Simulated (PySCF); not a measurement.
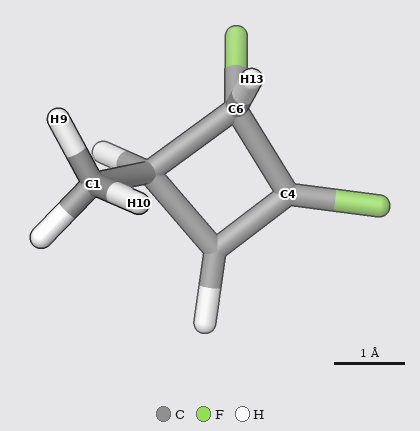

Fig. 1: The input geometry (stick view, seen at a tilt; atoms are numbered from 1 in the order of the input).

**NMR shielding calculation of C₅H₆F₂**

The run: NMR shielding calculation of C₅H₆F₂. Method and program: GIAO PBE0/pcSseg-1 NMR shielding, non-relativistic, gas phase (PySCF 2.14.0).

The geometry comes from this level: GFN2-xTB. Figures and captions count atoms from 1; the log counts them from 0 in places.

Input file
```
{"job": {"kind": "nmr", "xc": "PBE0", "basis": "pcSseg-1"}, "charge": 0, "multiplicity": 1}
C      1.637802    -0.147071     0.065087
C      0.218343     0.100723     0.543386
C     -0.765036    -1.041441     0.368842
C     -1.563693    -0.327602    -0.413167
F     -2.710425    -0.572308    -1.044567
C     -0.708107     0.907728    -0.417562
F     -1.260338     2.037368     0.125703
H      2.137100    -0.844115     0.733202
H      2.200593     0.782925     0.052131
H      1.634469    -0.571010    -0.936355
H      0.214866     0.528921     1.547103
H     -0.768746    -2.048068     0.736573
H     -0.271217     1.194437    -1.378104
```

The first line tells a small driver script what to run in PySCF; the rest is the geometry in Å.

Machine: 1 CPU thread, shared host.

Run as:
```bash
OMP_NUM_THREADS=1 python <driver script> task.json out
```

The program's output
```
coarse grid: 11328 points
cycle   1  E = -393.1787540659  dE =  1.053e+00  |g| = 6.296e-01  |ddm| = 3.234e+00
cycle   2  E = -393.1180074400  dE =  6.075e-02  |g| = 8.875e-01  |ddm| = 1.018e+00
cycle   3  E = -393.2477471228  dE = -1.297e-01  |g| = 8.745e-02  |ddm| = 6.290e-01
cycle   4  E = -393.2492729381  dE = -1.526e-03  |g| = 3.515e-02  |ddm| = 1.012e-01
cycle   5  E = -393.2495388921  dE = -2.660e-04  |g| = 1.169e-02  |ddm| = 3.433e-02
cycle   6  E = -393.2495645138  dE = -2.562e-05  |g| = 4.212e-03  |ddm| = 1.186e-02
cycle   7  E = -393.2495685827  dE = -4.069e-06  |g| = 7.467e-04  |ddm| = 3.935e-03
final grid: 111480 points
cycle   8  E = -393.3048890300  dE = -3.577e-05  |g| = 8.429e-03  |ddm| = 3.022e-02
cycle   9  E = -393.3048743742  dE =  1.466e-05  |g| = 1.241e-02  |ddm| = 1.625e-02
cycle  10  E = -393.3049049388  dE = -3.056e-05  |g| = 1.395e-03  |ddm| = 9.680e-03
cycle  11  E = -393.3049052978  dE = -3.590e-07  |g| = 2.779e-04  |ddm| = 1.297e-03
cycle  12  E = -393.3049053101  dE = -1.229e-08  |g| = 1.556e-04  |ddm| = 3.169e-04
cycle  13  E = -393.3049053155  dE = -5.403e-09  |g| = 2.638e-05  |ddm| = 1.237e-04
cycle  14  E = -393.3049053156  dE = -1.459e-10  |g| = 8.968e-06  |ddm| = 3.044e-05
```

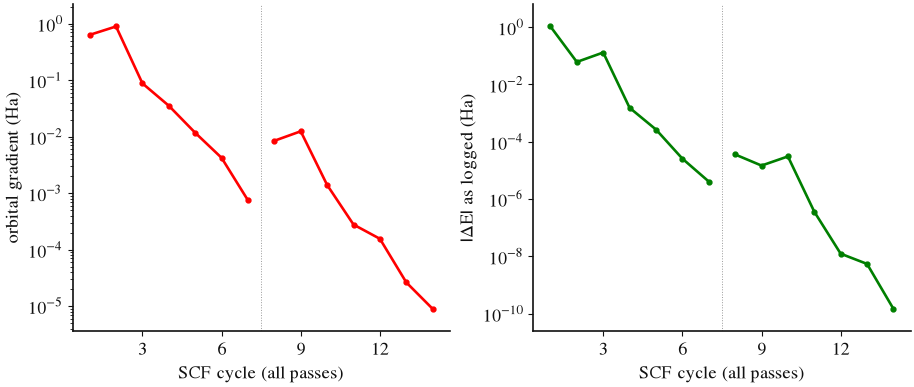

Fig. 2: Convergence of the self-consistent field: orbital gradient and size of the energy change against the SCF cycle. The dotted line marks the change from a coarse to the final integration grid. The first 7 cycles use a coarse grid, the final grid takes over at cycle 8, and the field converges after 14 cycles in all.

```
converged SCF energy = -393.3049053156

GIAO shielding tensors (ppm)
atom      isotropic    diamagn.    paramagn.     s11        s22        s33       span
  0 C      168.112     246.871     -78.759    153.319    164.519    186.498     33.179
  1 C      147.820     248.193    -100.373    126.480    147.982    168.997     42.517
  2 C       65.012     256.498    -191.486    -24.610     81.811    137.835    162.445
  3 C       23.389     255.612    -232.223    -73.699     62.560     81.307    155.006
  4 F      266.785     471.075    -204.290    154.832    291.193    354.331    199.499
  5 C       87.317     246.631    -159.314     60.631     81.166    120.156     59.525
  6 F      377.918     470.151     -92.233    355.307    374.047    404.399     49.092
  7 H       30.376      29.092       1.284     26.178     28.068     36.881     10.703
  8 H       30.129      29.265       0.864     26.054     27.896     36.436     10.382
  9 H       31.113      29.891       1.222     27.524     29.551     36.264      8.741
 10 H       29.125      30.394      -1.268     24.655     28.647     34.074      9.419
 11 H       26.414      31.496      -5.082     24.659     25.367     29.216      4.557
 12 H       26.582      29.892      -3.310     23.711     26.976     29.059      5.348
```

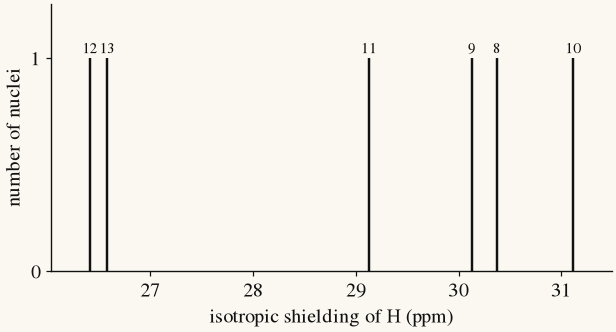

Fig. 3: Isotropic shieldings of the hydrogen nuclei in this fixed geometry, labelled by atom number; shielding grows to the right, so chemical shift grows to the left. The least shielded is H12 (26.4 ppm), the most shielded H10 (31.1 ppm).

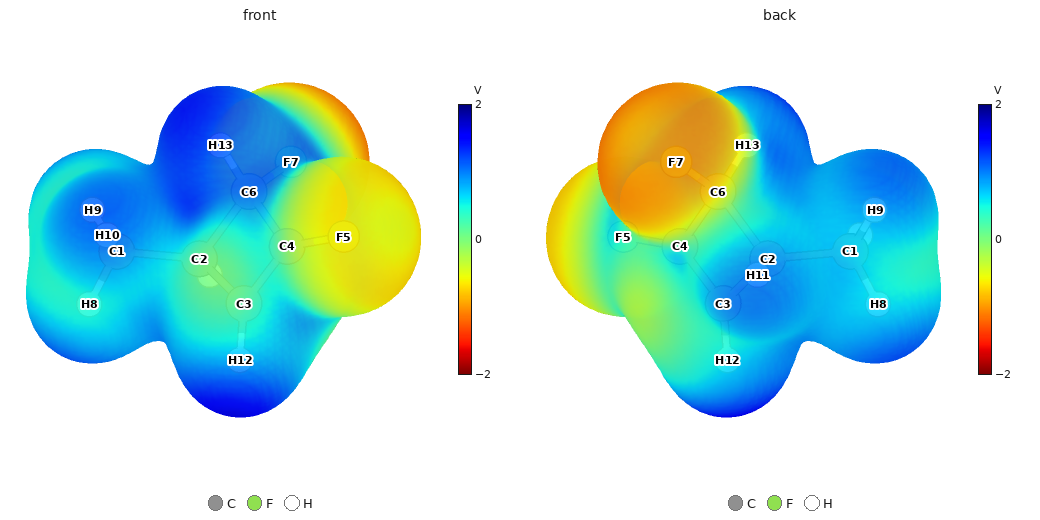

Fig. 4: The molecular electrostatic potential painted on the density surface at 0.004 e/bohr³, seen at a tilt and from behind; the colour scale runs from red (negative) to blue (positive). A positive charge is drawn to the negative regions and a negative charge to the positive ones.

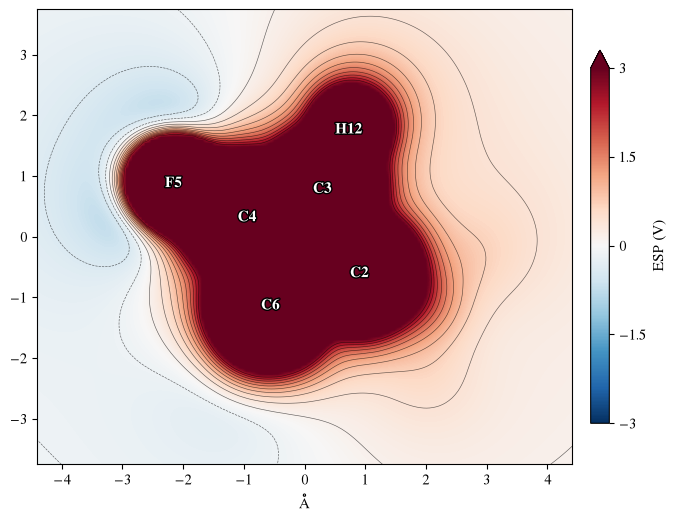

Fig. 5: Electrostatic potential on the plane of atoms C3, C2 and C6. Atoms in the plane: C, F and H.

Summary

```json
{"quantity": "outcome", "value": "converged"}
{"quantity": "total energy", "value": "−393.304905 hartree"}
{"quantity": "HOMO", "value": "−7.67 eV"}
{"quantity": "LUMO", "value": "−0.05 eV"}
{"quantity": "dipole moment", "value": "2.49 D"}
{"quantity": "isotropic shielding, C", "value": "23.4 to 168.1 ppm"}
{"quantity": "isotropic shielding, F", "value": "266.8 to 377.9 ppm"}
{"quantity": "isotropic shielding, H", "value": "26.4 to 31.1 ppm"}
{"quantity": "wall time", "value": "27 s"}
{"quantity": "peak memory", "value": "0.7 GiB"}
```

Hardware used: one thread of Arm Neoverse V1. The machine was shared with other jobs.
